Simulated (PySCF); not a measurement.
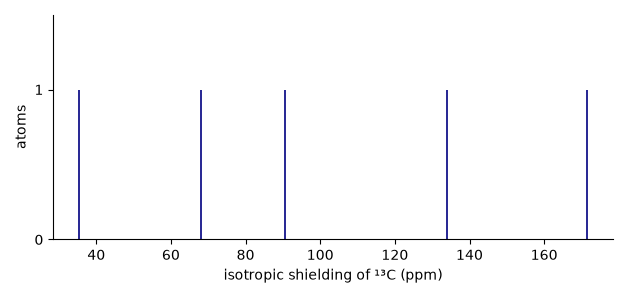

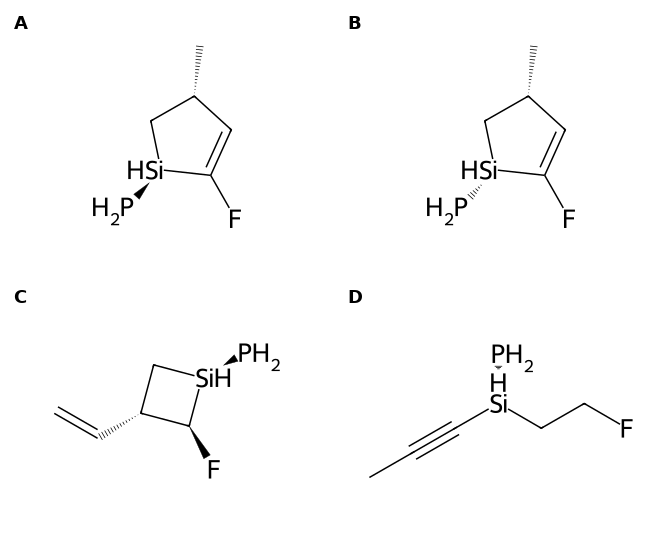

The sticks are computed shieldings of one of the molecules, for one fixed geometry (GFN2-xTB) with near-equal lines merged to their mean. Low shielding means a high chemical shift. Method: GIAO PBE0/pcSseg-1 NMR shielding, non-relativistic, gas phase (PySCF 2.14.0).

Question: Which molecule gives this pattern?

Answer: C, `C=C[C@@H]1C[Si@@H](P)[C@H]1F`. Its 5 C atoms give lines at 35.3, 68.0, 90.6, 134.1, 171.6 ppm.

The geometry is semi-empirical. Around P, Si such bond lengths and angles can be off by a tenth of an ångström or more and by several degrees, and values that hang on the shape move with them.

Cost: 4 timed runs behind this (PBE0/pcSseg-1 NMR shielding; inputs of 18 atoms) took 40 to 49 s of wall time each, on one thread of Arm Neoverse V1. The hosts were shared, so the times are rough.
